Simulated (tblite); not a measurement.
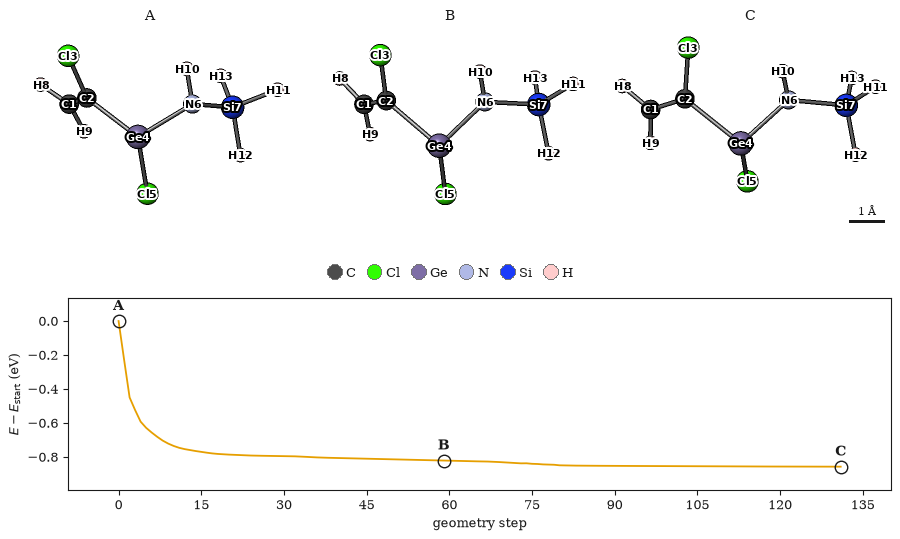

Frames of a relaxation of C₂H₆Cl₂GeNSi (multiplicity 2), marked on the history of the run. A ball-and-stick model, seen from a free direction.

All numbers below come from GFN2-xTB geometry optimisation, gas phase in tblite 0.8.0. 

Q: What happens along the run?

A: H9 moves most after the best rigid fit: 1.10 Å. By element the largest moves are H 1.10 Å, Cl 0.80 Å, N 0.71 Å, C 0.62 Å, Si 0.43 Å, Ge 0.29 Å. Near-neighbour distances that change, for instance: C2–Ge4 1.917 → 2.099 Å, C2–Cl3 1.753 → 1.704 Å, N6–Si7 1.785 → 1.739 Å, N6–H10 1.045 → 1.010 Å. Among the angles between lasting bonds that change: Ge4–N6–Si7 114.1° → 132.3°, C2–Ge4–N6 112.9° → 97.6°, Cl5–Ge4–N6 112.0° → 100.3°. Groups turn about C2–Ge4 by about 30°. Over 131 geometry steps the energy falls by 0.857 eV. From step 0 to 59: N6 moves most (0.60 Å), energy −0.821 eV. From step 59 to 131: H9 moves most (0.71 Å), energy −0.036 eV.

Run time: the GFN2-xTB geometry optimisation behind this (13 atoms in its input) needed 1.3 s (wall time) on one thread of Arm Neoverse V1, with a peak memory of 0.17 GiB. The host was shared, so the time is rough.
